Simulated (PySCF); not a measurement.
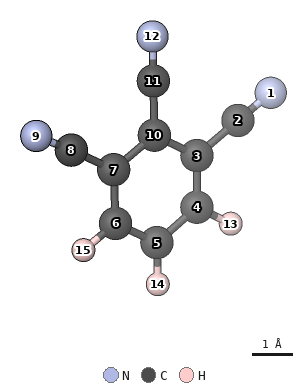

C₉H₃N₃, before the relaxation. Style: ball-and-stick. Shown at a tilt.

The start comes from GFN2-xTB. Its atoms were then displaced at random by about 0.01 Å.

Computed with PBE0-D3(BJ)/def2-SVP geometry optimisation, gas phase (PySCF).

```xyz
15

N    -0.0795    3.6618   -0.4087
C    -0.2081    2.5512   -0.2765
C    -0.3806    1.1558   -0.1100
C    -1.6004    0.6197    0.0663
C    -1.7939   -0.7546    0.2283
C    -0.6938   -1.5826    0.2359
C     0.5992   -1.0636    0.0685
C     1.7309   -1.9168    0.0634
N     2.6081   -2.6312    0.0925
C     0.7621    0.3175   -0.0932
C     2.0524    0.8593   -0.2681
N     3.1149    1.3018   -0.4118
H    -2.5179    1.2855    0.0581
H    -2.7959   -1.1579    0.3793
H    -0.8127   -2.6633    0.3688
```

### What does the optimiser find from here?

The largest move after the best rigid fit is that of N1, 0.075 Å. By element the largest moves are N 0.075 Å, C 0.039 Å, H 0.019 Å. Among the contacts that change: C3–C4 1.344 → 1.400 Å, C4–H13 1.134 → 1.091 Å, C8–N9 1.132 → 1.158 Å, C10–C11 1.410 → 1.429 Å. Among the angles between lasting bonds that change: C5–C4–H13 117.8° → 120.7°. The energy falls by 24.8 kJ/mol in 7 geometry steps. The run took 44 s on 2 threads of AMD EPYC 9R45, with other jobs on the host.

The structure at the end:

```xyz
15

N    -0.1235    3.7222   -0.4166
C    -0.2145    2.5761   -0.2756
C    -0.3608    1.1629   -0.1023
C    -1.6392    0.6183    0.0670
C    -1.7998   -0.7529    0.2351
C    -0.6921   -1.5937    0.2371
C     0.5940   -1.0663    0.0701
C     1.7222   -1.9469    0.0788
N     2.6163   -2.6833    0.0954
C     0.7716    0.3221   -0.1025
C     2.0806    0.8689   -0.2759
N     3.1417    1.3114   -0.4178
H    -2.5028    1.2848    0.0652
H    -2.7994   -1.1707    0.3664
H    -0.8095   -2.6704    0.3684
```

After the run, drawn alike:

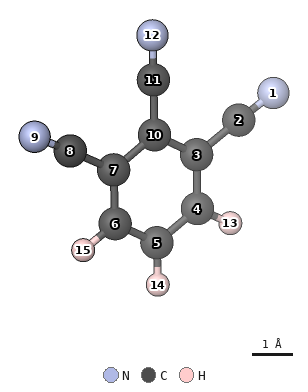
